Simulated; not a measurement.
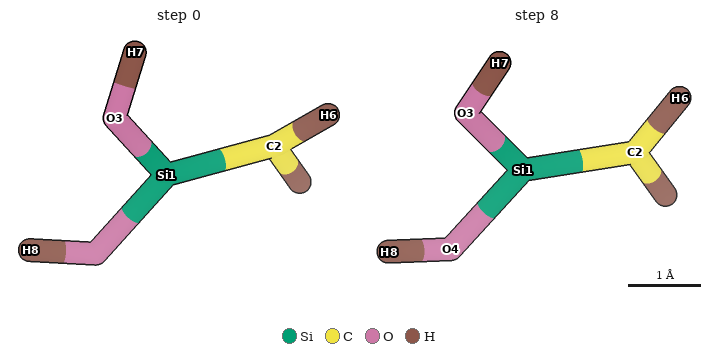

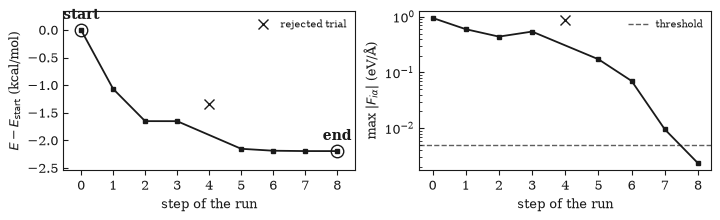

First and last geometry of a relaxation of CH4O2Si, with the history of the run. A stick model, seen from a free direction.

It is one of the separated products of a reaction.

Level of theory: RKS PBE0-D4/def2-TZVP.

The input:
```yaml
crystal:
  periodic: [false, false, false]
  atoms:
    - {symbol: Si, position_ang: [-0.027304, 0.346228, 0.662560]}
    - {symbol: C, position_ang: [1.199333, 0.306893, -0.515646]}
    - {symbol: O, position_ang: [-1.608497, 0.475373, 0.348749]}
    - {symbol: O, position_ang: [0.192995, 0.052469, 2.233204]}
    - {symbol: H, position_ang: [2.220161, 0.087635, -0.228652]}
    - {symbol: H, position_ang: [1.075063, 0.877913, -1.429782]}
    - {symbol: H, position_ang: [-1.846644, 0.166026, -0.535837]}
    - {symbol: H, position_ang: [-0.578100, -0.192391, 2.750972]}
basis:
  gaussian: {orbitals: def2-TZVP}
hamiltonian: {xc: pbe0, dispersion: d4}
relax: {f_tol: 0.005, max_steps: 200}
```

Run as
```bash
dft run in.yaml --threads 4 --pin off --events-out ev --progress --plain --max-ram 9574MiB
```

> What do the curves and the structures tell?

It converged. Over 7 accepted moves (8 points after the start) the energy falls by 2.19 kcal/mol. The largest force component goes from 0.95 to 0.0024 eV/Å. The line search rejected the trial step at point 4 of the run, counted from 0. The largest moves after the best rigid fit, 0.31 Å, are those of H6 and H7. Largest moves by element: H 0.31 Å, O 0.17 Å, Si 0.12 Å, C 0.11 Å. Some distances before and after: Si1–C2 1.701 → 1.682 Å, Si1–O3 1.617 → 1.631 Å, O3–H7 0.967 → 0.959 Å, Si1–O4 1.613 → 1.620 Å. Bond angles that change, for instance: Si1–O3–H7 113.1° → 117.2°, O3–Si1–O4 109.7° → 106.6°, C2–Si1–O3 124.9° → 127.9°. Among other motions, groups turn about Si1–O3 by about 30°.

Time and hardware: the PBE0-D4/def2-TZVP relaxation behind this (8 atoms in its input) needed 17 s of wall time on 4 threads of Arm Neoverse V1. The host was shared, so the time is rough. The program was a development build.
